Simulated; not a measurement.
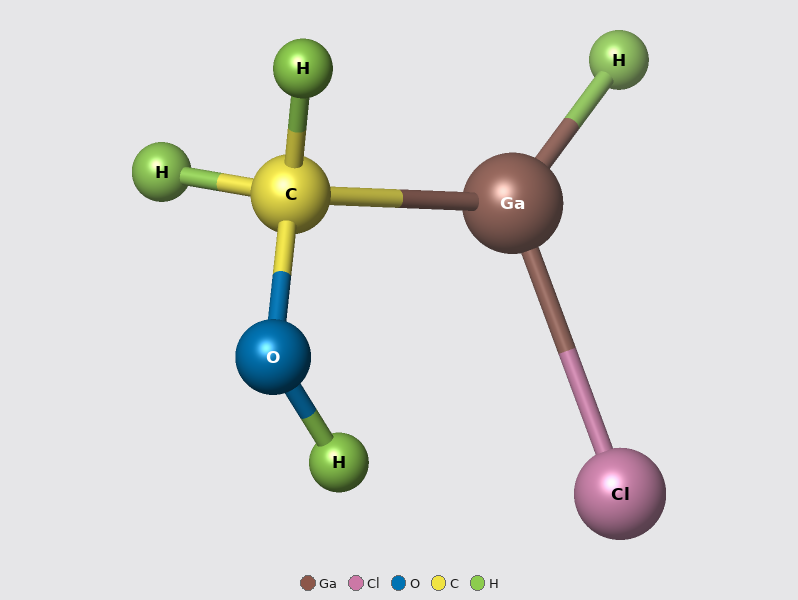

The picture shows a molecular structure as a ball-and-stick model.

The geometry was computed by an optimisation with PBE0-D4/def2-TZVP.

What is the molecular formula?

CH₄ClGaO, 8 atoms: 1 carbon, 4 hydrogen, 1 chlorine, 1 gallium and 1 oxygen.

Count the bonded pairs by element.

2 C–H, 1 Cl–Ga, 1 O–H, 1 C–Ga, 1 C–O, 1 Ga–H. Sticks follow a distance rule.

The parts below concern this one geometry. Atoms keep their numbers from picture to picture.

### Geometry

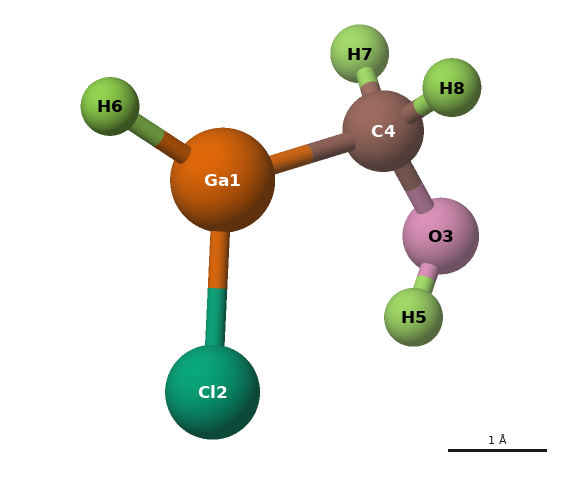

Give these bond angles: Cl2–Ga1–C4, Cl2–Ga1–H6, C4–Ga1–H6, C4–O3–H5, Ga1–C4–O3, Ga1–C4–H7, Ga1–C4–H8, O3–C4–H7, O3–C4–H8, H7–C4–H8.

| angle | degrees |
| --- | --- |
| Cl2–Ga1–C4 | 108.2 |
| Cl2–Ga1–H6 | 115.5 |
| C4–Ga1–H6 | 136.3 |
| C4–O3–H5 | 109.4 |
| Ga1–C4–O3 | 113.6 |
| Ga1–C4–H7 | 109.1 |
| Ga1–C4–H8 | 108.0 |
| O3–C4–H7 | 108.5 |
| O3–C4–H8 | 111.3 |
| H7–C4–H8 | 106.1 |

### Dipole moment

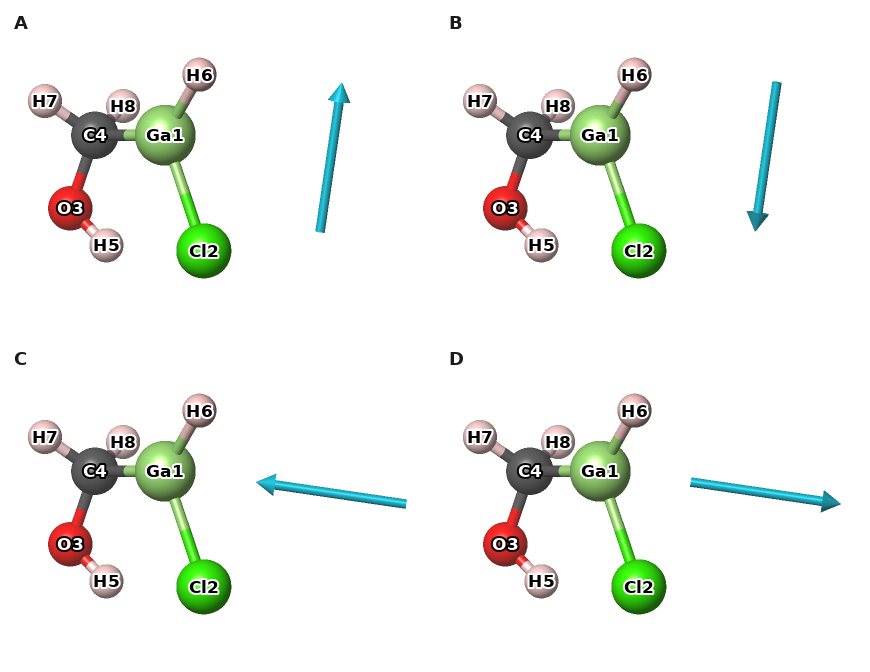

The same molecule four times, each with an arrow. Method: RKS PBE0-D4/def2-TZVP.

Which arrow points along the dipole moment, from the negative to the positive end?

A. The dipole moment is 2.43 D; it points from the side of H5 to the side of H6 (the outermost atoms at the two ends).

### Vibrations

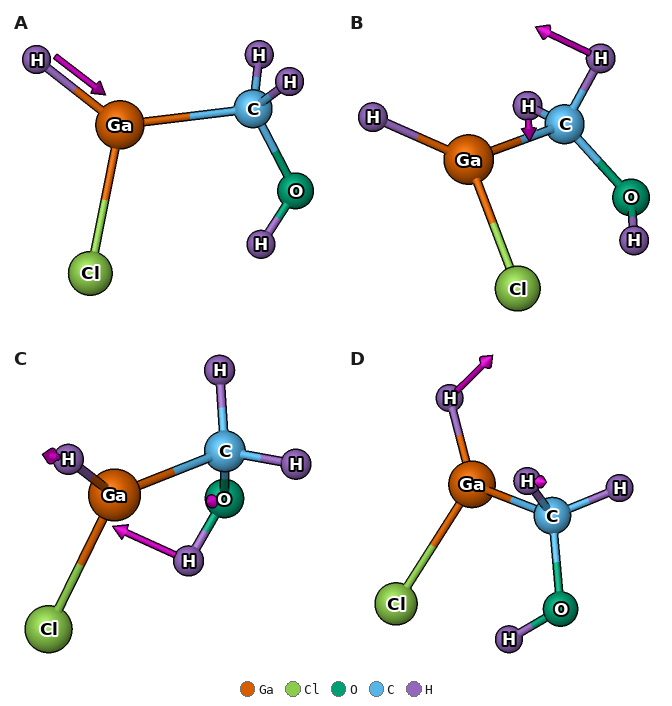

4 normal modes of one molecule or complex, as arrows. Harmonic vibrations computed with RKS PBE0-D4/def2-TZVP at a stationary point of the same level.

Match the panels to the wavenumbers 309 cm⁻¹, 612 cm⁻¹, 1245 cm⁻¹, 2015 cm⁻¹.

A: 2015 cm⁻¹, Ga–H stretching
B: 1245 cm⁻¹, angle bending
C: 309 cm⁻¹
D: 612 cm⁻¹, angle bending

### Thermal motion

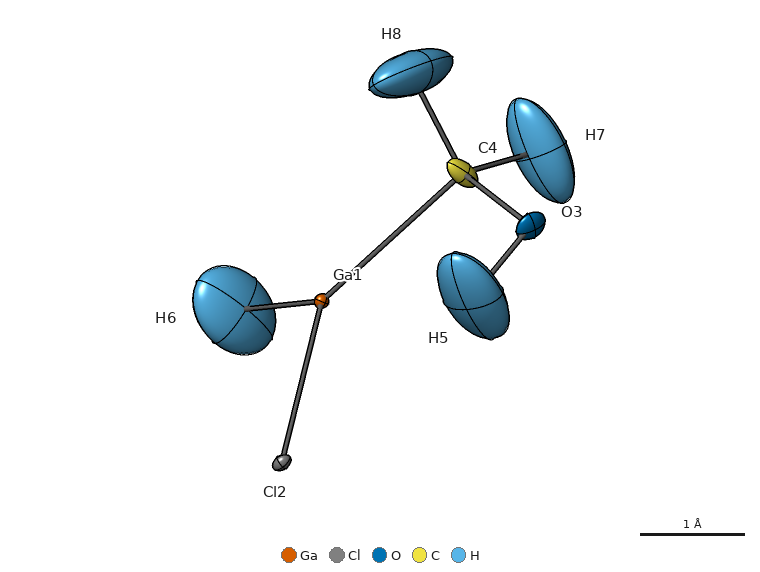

Displacement ellipsoids at the 50 % level, enlarged 1.5 times, from the internal vibrations of the free molecule (harmonic, no overall translation or rotation; no half-axis is drawn under 0.075 Å). Vibrations computed with RKS PBE0-D4/def2-TZVP. Temperature: 0 K (zero-point motion alone).

Which atom moves most?

H6, with U_eq = 0.0273 Å².

Does H5 move more along its bond or across it?

Across it: the root-mean-square amplitude is 0.093 Å along the bond and up to 0.235 Å across, since bending and torsion are softer than stretching.

Give the displacement parameters, one line for each set of equivalent atoms.

```json
{"atom": "Ga1", "U_eq (Å²)": "0.00033", "rms amplitudes (Å)": "0.014, 0.016, 0.023"}
{"atom": "Cl2", "U_eq (Å²)": "0.0010", "rms amplitudes (Å)": "0.021, 0.027, 0.043"}
{"atom": "O3", "U_eq (Å²)": "0.0034", "rms amplitudes (Å)": "0.035, 0.063, 0.070"}
{"atom": "C4", "U_eq (Å²)": "0.0038", "rms amplitudes (Å)": "0.038, 0.047, 0.088"}
{"atom": "H5", "U_eq (Å²)": "0.0272", "rms amplitudes (Å)": "0.085, 0.139, 0.235"}
{"atom": "H6", "U_eq (Å²)": "0.0273", "rms amplitudes (Å)": "0.093, 0.168, 0.213"}
{"atom": "H7", "U_eq (Å²)": "0.0272", "rms amplitudes (Å)": "0.087, 0.128, 0.240"}
{"atom": "H8", "U_eq (Å²)": "0.0270", "rms amplitudes (Å)": "0.088, 0.129, 0.238"}
```

Wall times with 8 atoms in the input: PBE0-D4/def2-TZVP vibrational analysis, 1.7 min; PBE0-D4/def2-TZVP, 2.9 min. They ran on 4 threads of Arm Neoverse V1. Launch command: `dft run in.yaml --threads 4 --pin off --events-out ev --progress --plain --max-ram 9574MiB`. This isn't a like-for-like benchmark. The hosts were shared, and the program was a development build.
